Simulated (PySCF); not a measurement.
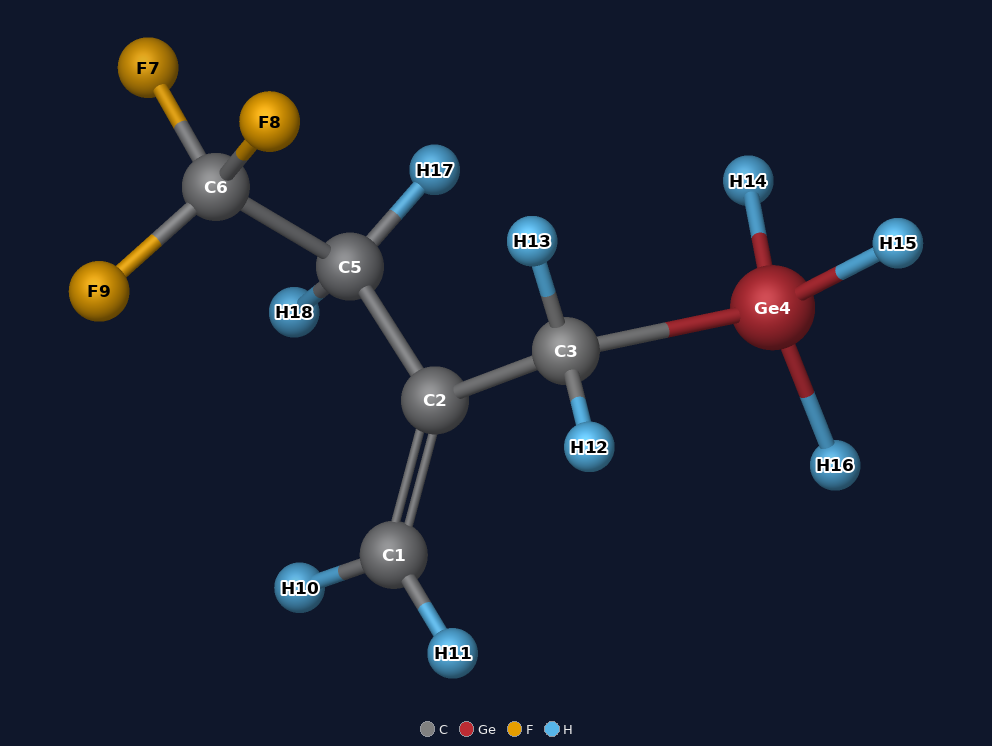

The computed structure is the end point of a PBE0-D3(BJ)/def2-SVP optimisation. No frequency run is at hand to confirm it as a minimum. Level of theory: delta-SCF UKS SCAN, pcX-2 on the ionised atom, pcseg-1 elsewhere, spin-free X2C (PySCF 2.14.0).

Give the core-electron binding energies (to vacuum) of C1 1s, C2 1s, C3 1s, C5 1s, C6 1s, F7 1s.

```csv
atom,level,binding energy (eV)
C1,1s,290.0
C2,1s,291.0
C3,1s,290.6
C5,1s,291.6
C6,1s,298.1
F7,1s,693.8
```

Cost: the PySCF run behind this (18 atoms in its input) needed 2.4 min of wall time on one thread of Arm Neoverse V1, with a peak memory of 0.68 GiB. The host was shared with other jobs, which can slow a run.
